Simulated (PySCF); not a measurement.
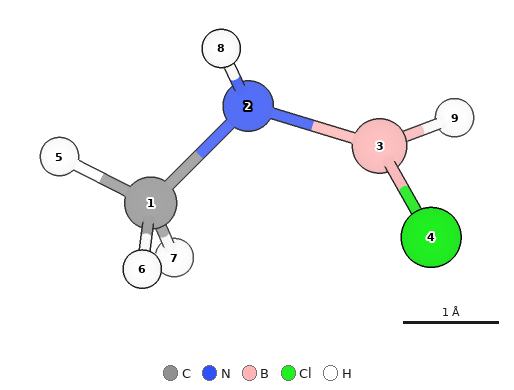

Fig. 1: The structure as given in the input (ball-and-stick view, seen at a tilt; atoms are numbered from 1 in the order of the input). Bond lengths as drawn: B–Cl 1.71 Å, B–H 1.17 Å, B–N 1.45 Å, C–H 1.09 to 1.10 Å, C–N 1.46 Å and H–N 1.01 Å.

**Saddle-point search of CH₅BClN**

CH₅BClN, computed with PBE0-D3(BJ)/def2-SVP saddle search from the GFN2-xTB point and Hessian, gas phase (PySCF 2.14.0).

### Input
```
{"job": {"xc": "PBE0", "basis": "def2-SVP", "kind": "refine"}, "charge": 0, "multiplicity": 1}
C     -0.968470    -0.587007     0.132122
N     -0.217694     0.654836    -0.041458
B      1.171620     0.572117    -0.442644
Cl     2.354434    -0.139807     0.574059
H     -2.010746    -0.343907     0.334868
H     -0.585152    -1.219500     0.944170
H     -0.917597    -1.152504    -0.797121
H     -0.354344     1.233888     0.779923
H      1.527948     0.981883    -1.483919
```

The first line tells a small driver script what to run in PySCF; the rest is the geometry in Å.

Machine: 1 CPU thread, shared host.

Launched with:
```bash
OMP_NUM_THREADS=1 python <driver script> task.json out
```

### Log
```
step      E/eV     max force
  0    -15794.12373   1.4610
  1    -15794.19039   0.6828
  2    -15794.20207   0.1203
  3    -15794.20137   0.0334
  4    -15794.20144   0.0555
  5    -15794.19863   0.1885
  6    -15794.20170   0.0277
  7    -15794.20173   0.0081
```

### Trajectory as extended XYZ (Å, eV, eV/Å), 8 frames, from step=0 to step=7
```
9
Properties=species:S:1:pos:R:3:forces:R:3 step=0 energy=-15794.12373
C    -0.9685   -0.5870    0.1321    0.5710   0.5920  -0.0650
N    -0.2177    0.6548   -0.0415   -0.2620  -0.1020  -0.0470
B     1.1716    0.5721   -0.4426   -1.4300   0.2980   0.0270
Cl    2.3544   -0.1398    0.5741    1.0430  -0.5600   0.7940
H    -2.0107   -0.3439    0.3349   -0.3860  -0.0550   0.0190
H    -0.5852   -1.2195    0.9442    0.0450  -0.2630   0.1950
H    -0.9176   -1.1525   -0.7971   -0.1300  -0.3240  -0.2880
H    -0.3543    1.2339    0.7799    0.1370   0.1810   0.1530
H     1.5279    0.9819   -1.4839    0.4130   0.2330  -0.7880
9
Properties=species:S:1:pos:R:3:forces:R:3 step=1 energy=-15794.19039
C    -0.9575   -0.5768    0.1313   -0.1630  -0.1680   0.0020
N    -0.2490    0.6794   -0.0580   -0.1170   0.0470   0.1080
B     1.1276    0.5909   -0.4479    0.6300  -0.2290   0.1300
Cl    2.3620   -0.1807    0.6261   -0.3910   0.2310  -0.2860
H    -2.0143   -0.3838    0.3876    0.1340  -0.0020  -0.0390
H    -0.5290   -1.2374    0.9144   -0.0100   0.0880  -0.0570
H    -0.9634   -1.1499   -0.8125    0.0080   0.0600   0.0760
H    -0.3606    1.2784    0.7603    0.0000  -0.0160  -0.0260
H     1.5843    0.9799   -1.5014   -0.0910  -0.0110   0.0930
9
Properties=species:S:1:pos:R:3:forces:R:3 step=2 energy=-15794.20207
C    -0.9588   -0.5764    0.1267    0.0040   0.0040   0.0150
N    -0.2497    0.6836   -0.0556    0.1160  -0.0010  -0.0320
B     1.1393    0.5811   -0.4450   -0.1070   0.0290   0.0180
Cl    2.3422   -0.1576    0.6339    0.0110   0.0250   0.0060
H    -2.0100   -0.3856    0.3924    0.0230   0.0050  -0.0100
H    -0.5185   -1.2359    0.9019   -0.0320   0.0110  -0.0230
H    -0.9690   -1.1402   -0.8198    0.0050   0.0120   0.0090
H    -0.3516    1.2712    0.7720    0.0040  -0.0490   0.0070
H     1.5761    0.9597   -1.5066   -0.0240  -0.0360   0.0100
9
Properties=species:S:1:pos:R:3:forces:R:3 step=3 energy=-15794.20137
C    -0.9575   -0.5781    0.1281    0.0060  -0.0010  -0.0240
N    -0.2481    0.6807   -0.0625    0.0020  -0.0270  -0.0030
B     1.1403    0.5824   -0.4426   -0.0240   0.0100  -0.0210
Cl    2.3390   -0.1628    0.6358    0.0180   0.0070   0.0160
H    -2.0046   -0.3841    0.4057    0.0140   0.0070  -0.0100
H    -0.5117   -1.2401    0.8970   -0.0170   0.0100  -0.0080
H    -0.9804   -1.1399   -0.8198    0.0040   0.0080   0.0240
H    -0.3593    1.2753    0.7576    0.0060  -0.0040   0.0260
H     1.5824    0.9666   -1.4993   -0.0100  -0.0110   0.0010
9
Properties=species:S:1:pos:R:3:forces:R:3 step=4 energy=-15794.20144
C    -0.9570   -0.5786    0.1306    0.0000   0.0160   0.0080
N    -0.2485    0.6797   -0.0599    0.0500  -0.0160  -0.0180
B     1.1394    0.5829   -0.4448   -0.0260   0.0090   0.0230
Cl    2.3410   -0.1767    0.6238   -0.0120   0.0110  -0.0160
H    -2.0077   -0.3840    0.3917   -0.0050   0.0040  -0.0020
H    -0.5215   -1.2341    0.9099   -0.0040  -0.0030   0.0070
H    -0.9663   -1.1474   -0.8121    0.0040  -0.0040  -0.0070
H    -0.3595    1.2781    0.7581   -0.0010  -0.0130  -0.0010
H     1.5800    0.9801   -1.4972   -0.0050  -0.0050   0.0040
9
Properties=species:S:1:pos:R:3:forces:R:3 step=5 energy=-15794.19863
C    -0.9584   -0.5762    0.1415   -0.0780  -0.1510  -0.0610
N    -0.2380    0.6744   -0.0347   -0.1290   0.0280   0.0470
B     1.1361    0.5898   -0.4479    0.1310  -0.0570  -0.0820
Cl    2.3636   -0.2115    0.5604   -0.0210   0.0100  -0.0110
H    -2.0343   -0.3769    0.3021    0.1730  -0.0360  -0.0050
H    -0.5876   -1.2056    0.9794   -0.0500   0.0590  -0.1100
H    -0.8836   -1.1773   -0.7847   -0.0320   0.0750   0.1700
H    -0.3474    1.2679    0.7856   -0.0080   0.0540   0.0070
H     1.5496    1.0155   -1.5017    0.0150   0.0180   0.0450
9
Properties=species:S:1:pos:R:3:forces:R:3 step=6 energy=-15794.20170
C    -0.9591   -0.5794    0.1325    0.0180   0.0090  -0.0030
N    -0.2444    0.6748   -0.0557   -0.0070   0.0060   0.0000
B     1.1405    0.5840   -0.4459    0.0080   0.0020   0.0020
Cl    2.3495   -0.1777    0.6114    0.0000  -0.0020  -0.0010
H    -2.0128   -0.3794    0.3746   -0.0270   0.0040   0.0050
H    -0.5393   -1.2306    0.9233    0.0070  -0.0110   0.0150
H    -0.9548   -1.1552   -0.8056    0.0020  -0.0060  -0.0130
H    -0.3551    1.2732    0.7622   -0.0020  -0.0010  -0.0020
H     1.5755    0.9903   -1.4969    0.0000   0.0000  -0.0020
9
Properties=species:S:1:pos:R:3:forces:R:3 step=7 energy=-15794.20173
C    -0.9583   -0.5783    0.1329   -0.0070   0.0010   0.0040
N    -0.2446    0.6770   -0.0525    0.0020  -0.0040  -0.0030
B     1.1397    0.5845   -0.4458   -0.0070  -0.0010  -0.0040
Cl    2.3500   -0.1804    0.6071    0.0040   0.0000   0.0050
H    -2.0151   -0.3803    0.3672    0.0050   0.0000  -0.0020
H    -0.5428   -1.2282    0.9280    0.0010   0.0020  -0.0010
H    -0.9460   -1.1555   -0.8048    0.0000  -0.0020  -0.0020
H    -0.3547    1.2728    0.7671    0.0010   0.0020   0.0040
H     1.5717    0.9884   -1.4990    0.0010   0.0010  -0.0010
```

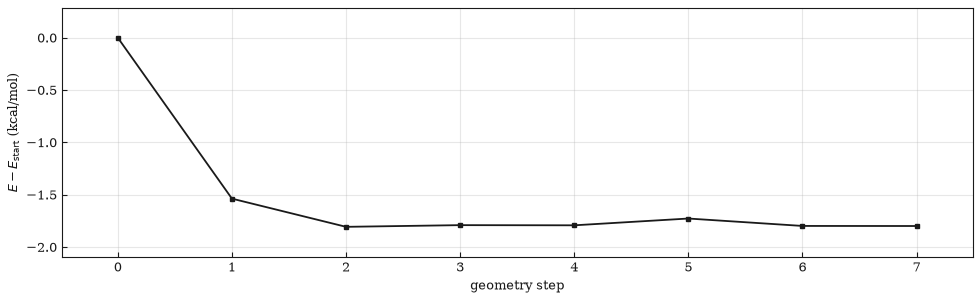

Fig. 2: Progress of the saddle-point search, step by step (steps are counted from 0).

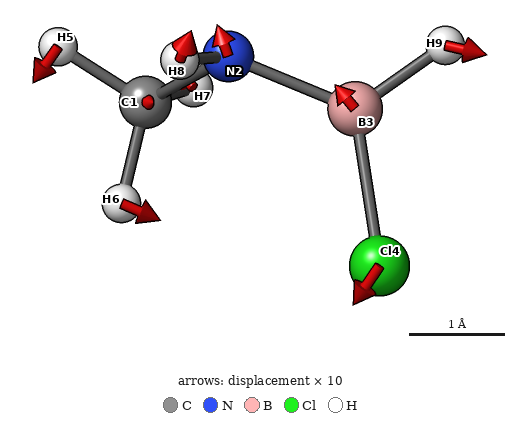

Fig. 3: The starting structure with the displacements as red arrows, magnified 10 times (ball-and-stick view, seen at a tilt). The two geometries are laid on each other by the best rigid fit. The energy falls by 1.80 kcal/mol in 7 geometry steps. The largest force component goes from 1.4 to 0.007 eV/Å. The atom that moves furthest after the best rigid fit is Cl4 (0.053 Å). Largest moves by element: Cl 0.053 Å, H 0.049 Å, N 0.037 Å, B 0.034 Å, C 0.013 Å. Distances before and after: B3–Cl4 1.714 → 1.777 Å, B3–H9 1.174 → 1.208 Å, C1–H5 1.089 → 1.100 Å, C1–H6 1.098 → 1.108 Å. Among the angles that change: N2–B3–H9 121.1° → 124.0°, Cl4–B3–H9 117.5° → 114.6°. (Atoms are counted from 1 in the order of the input.)

### Summary

- outcome: converged
- total energy: −580.426213 hartree
- wall time: 34 s
- peak memory: 0.44 GiB

Hardware: one thread of Intel Xeon Platinum 8259CL. The machine was shared with other jobs.
